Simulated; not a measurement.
# Geometry relaxation of AlH₃Cl

The run: geometry relaxation of AlH₃Cl, multiplicity 2. Method and program: UKS PBE-D4/def2-TZVP.

The input holds or restrains some coordinates. It belongs to a series of runs on one base structure; here: pulled along the bonds that form and break, towards end B.

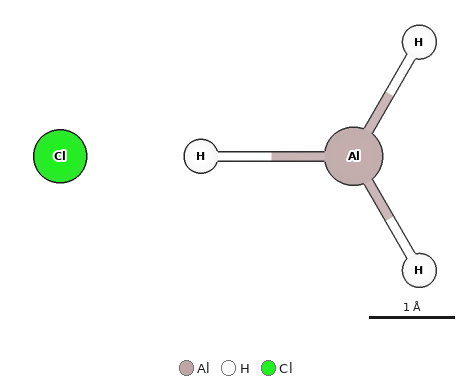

**Figure 1.** The input geometry (ball-and-stick view, seen on its broad side). Sticks mark near contacts. Bond lengths as drawn: Al–H 1.56 to 1.81 Å.

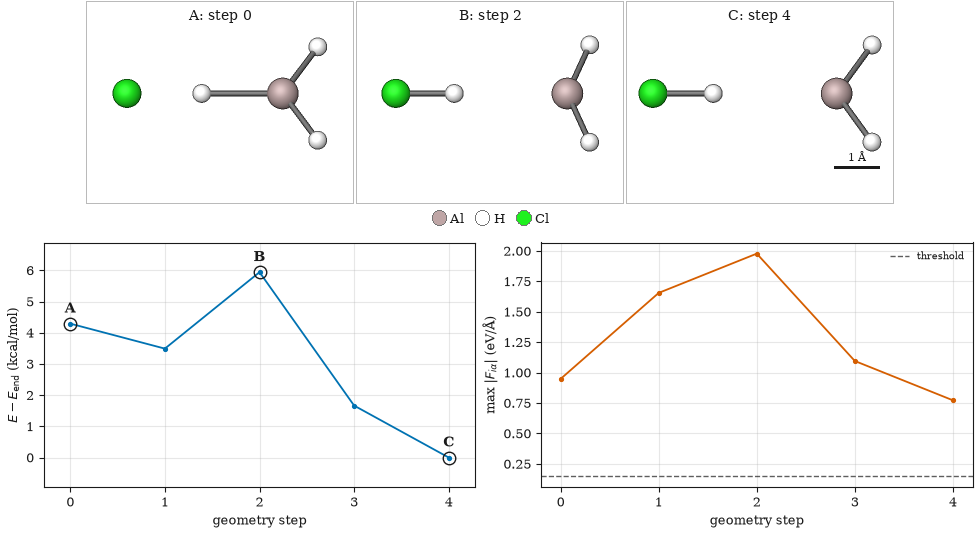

**Figure 2.** Frames of the restrained relaxation (ball-and-stick view, seen at a tilt) above the curves, on which the letters mark them (the first geometry is step 0 here and step 1 in the log).

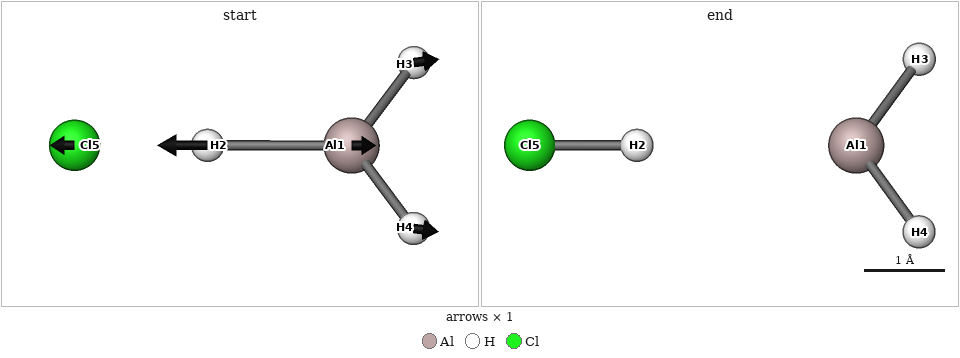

**Figure 3.** Before (left) and after (right) the restrained relaxation, at one scale (ball-and-stick view, seen at a tilt). The black arrows give the displacements, at true length. After 4 geometry steps the energy has fallen by 4.29 kcal/mol. Largest force component: 0.95 eV/Å at the start, 0.77 eV/Å at the end. The atom that moves furthest after the best rigid fit is H2 (0.63 Å). By element the largest moves are H 0.63 Å, Cl 0.31 Å, Al 0.31 Å. Among the contacts that change: Al1–H2 1.810 → 2.754 Å, H2–Cl5 1.670 → 1.347 Å, Al1–H3 1.560 → 1.612 Å. (Atoms are counted from 1 in the order of the input.)

These pictures come from the run below.

Input file
```yaml
crystal:
  periodic: [false, false, false]
  atoms:
    - { symbol: Al, position_ang: [0.0, 0.0, 0.0] }
    - { symbol: H, position_ang: [0.0, 0.0, 1.81] }
    - { symbol: H, position_ang: [1.351, 0.0, -0.78] }
    - { symbol: H, position_ang: [-1.351, 0.0, -0.78] }
    - { symbol: Cl, position_ang: [0.0, 0.0, 3.48] }
magnetization:
  spin_polarized: true
  initial_magnetization: 1
basis:
  gaussian: { orbitals: def2-TZVP }
hamiltonian:
  xc: pbe
  dispersion: d4
relax:
  f_tol: 0.15
  max_steps: 25
  restrain:
    - { distance: [1, 4], at: 1.37, k: 30.0 }
    - { distance: [0, 1], at: 2.76, k: 30.0 }
```

Launched with:
```bash
dft run input.yaml --threads 4 --pin off --max-ram 5120MiB --backend cpu --events-out ev --progress --plain --runs-dir out
```

The program's output
```
The last accepted step is kept in [file] (removed where the run ends without a failure and the disk answers)
Engine: dft, x86_64-unknown-linux-gnu
Functional definition: PBE
  parameter kappa = 0.804
  parameter beta = 0.06672455060314922
  exchange = pbe_x(kappa = kappa, mu = beta*pi^2/3)
  correlation = pbe_c(beta = beta)
647 factors; their error is unknown
mean field evaluation 1: about -19156.8245 eV, gradient 1.3e1 eV
mean field evaluation 2: about -19156.9252 eV, gradient 1.4e1 eV
mean field evaluation 4: about -19158.0015 eV, gradient 1.2e0 eV
mean field evaluation 8: about -19158.0042 eV, gradient 9.8e-2 eV
mean field evaluation 16: about -19154.4780 eV, gradient 1.2e1 eV
mean field evaluation 32: about -19156.8886 eV, gradient 3.3e0 eV
mean field -19158.00427347 eV, -704.0436712883 hartree, gradient 3.5e-5 eV, S^2 0.752232; 6 other end points of the search recorded, 0 dependent functions left out
the calculation of the forces begins
reference -19158.00431538 eV, -704.0436728286 hartree; 17, 16 occupied and 75, 76 virtual orbitals, 647 factors
relax step   1: F+E_penalty+E_count = -19158.05898030 eV  Δ(F+E_penalty+E_count) = +0.000e0 eV  max|allowed force component| = 9.487e-1 eV/Å  E_restraint = 14.88750000 eV  max|allowed force component, restraints' pulls added| = 3.824e1 eV/Å  Δτ_max = 0.0000 Å  (135 SCF iters, accepted)
  distance H 1 - Cl 4 = 1.6700 Å
  distance Al 0 - H 1 = 1.8100 Å
these checks for a lower state are left out or cut short: starts, cluster_reference, orbital_swaps, neighbouring_geometries, increment
647 factors; their error is unknown
mean field -19158.03060638 eV, -704.0446390049 hartree, gradient 1.5e-5 eV, S^2 0.751713; 0 other end points of the search recorded, 0 dependent functions left out
the calculation of the forces begins
reference -19158.03064976 eV, -704.0446405993 hartree; 17, 16 occupied and 75, 76 virtual orbitals, 647 factors
relax step   2: F+E_penalty+E_count = -19158.09372834 eV  Δ(F+E_penalty+E_count) = -3.475e-2 eV  max|allowed force component| = 1.655e0 eV/Å  E_restraint = 5.43215445 eV  max|allowed force component, restraints' pulls added| = 2.131e1 eV/Å  Δτ_max = 0.1949 Å  (34 SCF iters, accepted)
  distance H 1 - Cl 4 = 1.4595 Å
  distance Al 0 - H 1 = 2.1649 Å
these checks for a lower state are left out or cut short: starts, cluster_reference, orbital_swaps, neighbouring_geometries, increment
647 factors; their error is unknown
mean field evaluation 64: about -19157.9281 eV, gradient 2.1e-5 eV
mean field -19157.92807577 eV, -704.0408710744 hartree, gradient 2.1e-5 eV, S^2 0.751341; 0 other end points of the search recorded, 0 dependent functions left out
the calculation of the forces begins
reference -19157.92811951 eV, -704.0408726820 hartree; 17, 16 occupied and 75, 76 virtual orbitals, 647 factors
relax step   3: F+E_penalty+E_count = -19157.98744099 eV  Δ(F+E_penalty+E_count) = +1.063e-1 eV  max|allowed force component| = 1.978e0 eV/Å  E_restraint = 0.88543107 eV  max|allowed force component, restraints' pulls added| = 5.045e0 eV/Å  Δτ_max = 0.1947 Å  (34 SCF iters, accepted)
  distance H 1 - Cl 4 = 1.3049 Å
  distance Al 0 - H 1 = 2.5259 Å
these checks for a lower state are left out or cut short: starts, cluster_reference, orbital_swaps, neighbouring_geometries, increment
647 factors; their error is unknown
mean field -19158.11871223 eV, -704.0478768353 hartree, gradient 1.8e-5 eV, S^2 0.751262; 0 other end points of the search recorded, 0 dependent functions left out
the calculation of the forces begins
reference -19158.11875663 eV, -704.0478784669 hartree; 17, 16 occupied and 75, 76 virtual orbitals, 647 factors
relax step   4: F+E_penalty+E_count = -19158.17291584 eV  Δ(F+E_penalty+E_count) = -1.855e-1 eV  max|allowed force component| = 1.096e0 eV/Å  E_restraint = 0.01840580 eV  max|allowed force component, restraints' pulls added| = 5.595e-1 eV/Å  Δτ_max = 0.1998 Å  (30 SCF iters, accepted)
  distance H 1 - Cl 4 = 1.3471 Å
  distance Al 0 - H 1 = 2.7335 Å
these checks for a lower state are left out or cut short: starts, cluster_reference, orbital_swaps, neighbouring_geometries, increment
647 factors; their error is unknown
mean field -19158.19164285 eV, -704.0505569861 hartree, gradient 1.2e-5 eV, S^2 0.751406; 0 other end points of the search recorded, 0 dependent functions left out
the calculation of the forces begins
reference -19158.19168796 eV, -704.0505586438 hartree; 17, 16 occupied and 75, 76 virtual orbitals, 647 factors
relax step   5: F+E_penalty+E_count = -19158.24513099 eV  Δ(F+E_penalty+E_count) = -7.222e-2 eV  max|allowed force component| = 7.728e-1 eV/Å  E_restraint = 0.00811944 eV  max|allowed force component, restraints' pulls added| = 1.150e-1 eV/Å  Δτ_max = 0.1287 Å  (29 SCF iters, accepted)
  distance H 1 - Cl 4 = 1.3474 Å
  distance Al 0 - H 1 = 2.7543 Å
647 factors; their error is unknown
mean field evaluation 96: about -19158.1916 eV, gradient 7.0e-4 eV
mean field -19158.19164285 eV, -704.0505569861 hartree, gradient 1.2e-5 eV, S^2 0.751406; 1 other end points of the search recorded, 0 dependent functions left out
the calculation of the forces begins
reference -19158.19168796 eV, -704.0505586438 hartree; 17, 16 occupied and 75, 76 virtual orbitals, 647 factors
Total energy: -19158.24517610 eV, -704.0525242965 hartree
Atom 0 at     0.000000    -0.000000    -0.309305 Å, force     0.000000    -0.000000     0.079616 eV/Å
Atom 1 at    -0.000000     0.000000     2.444996 Å, force    -0.000000    -0.000000     0.620770 eV/Å
Atom 2 at     1.405777     0.000000    -1.099065 Å, force    -0.058743     0.000000     0.036188 eV/Å
Atom 3 at    -1.405777     0.000000    -1.099065 Å, force     0.058743     0.000000     0.036188 eV/Å
Atom 4 at     0.000000    -0.000000     3.792439 Å, force     0.000000     0.000000    -0.772762 eV/Å
Dipole moment:    -0.000000     0.000000    -0.441739 e Å
```

Trajectory as extended XYZ (Å, eV, eV/Å), 5 frames, from step=1 to step=5
```
5
Properties=species:S:1:pos:R:3:forces:R:3 step=1 energy=-19158.05898
Al    0.0000    0.0000    0.0000    0.0000   0.0000   0.3878
H     0.0000    0.0000    1.8100    0.0000   0.0000   0.7431
H     1.3510    0.0000   -0.7800    0.4937   0.0000  -0.0911
H    -1.3510    0.0000   -0.7800   -0.4937   0.0000  -0.0911
Cl    0.0000    0.0000    3.4800    0.0000   0.0000  -0.9487
5
Properties=species:S:1:pos:R:3:forces:R:3 step=2 energy=-19158.09373
Al    0.0000    0.0000   -0.1600    0.0000   0.0000   1.6550
H     0.0000    0.0000    2.0049    0.0000   0.0000   0.7708
H     1.3661    0.0000   -0.7896    1.2106   0.0000  -0.7221
H    -1.3661    0.0000   -0.7896   -1.2106   0.0000  -0.7221
Cl    0.0000    0.0000    3.4643    0.0000   0.0000  -0.9816
5
Properties=species:S:1:pos:R:3:forces:R:3 step=3 energy=-19157.98744
Al    0.0000    0.0000   -0.3264    0.0000   0.0000   1.9777
H     0.0000    0.0000    2.1996    0.0000   0.0000  -0.8233
H     1.4096    0.0000   -0.8238    1.3380   0.0000  -0.9631
H    -1.4096    0.0000   -0.8238   -1.3380   0.0000  -0.9631
Cl    0.0000    0.0000    3.5045    0.0000   0.0000   0.7718
5
Properties=species:S:1:pos:R:3:forces:R:3 step=4 energy=-19158.17292
Al    0.0000    0.0000   -0.3764    0.0000   0.0000   1.0957
H     0.0000    0.0000    2.3572    0.0000   0.0000   0.4531
H     1.4481    0.0000   -0.9775    0.2831   0.0000  -0.4633
H    -1.4481    0.0000   -0.9775   -0.2831   0.0000  -0.4633
Cl    0.0000    0.0000    3.7042    0.0000   0.0000  -0.6222
5
Properties=species:S:1:pos:R:3:forces:R:3 step=5 energy=-19158.24513
Al    0.0000    0.0000   -0.3093    0.0000   0.0000   0.0796
H     0.0000    0.0000    2.4450    0.0000   0.0000   0.6208
H     1.4058    0.0000   -1.0991   -0.0587   0.0000   0.0362
H    -1.4058    0.0000   -1.0991    0.0587   0.0000   0.0362
Cl    0.0000    0.0000    3.7924    0.0000   0.0000  -0.7728
```

Key numbers

```json
{"quantity": "outcome", "value": "converged under the restraints of the input"}
{"quantity": "total energy", "value": "−19158.2452 eV"}
{"quantity": "mean-field energy", "value": "−19158.1917 eV"}
{"quantity": "⟨S²⟩", "value": "0.751"}
{"quantity": "largest force (length of the vector) at the end, held atoms and coordinates included", "value": "0.773 eV/Å"}
{"quantity": "hardware", "value": "4 threads of AMD EPYC (Zen 5), 32 GiB of memory available, shared host"}
{"quantity": "wall time", "value": "2.4 s (CPU time 8.2 s)"}
{"quantity": "peak memory", "value": "0.18 GiB"}
```
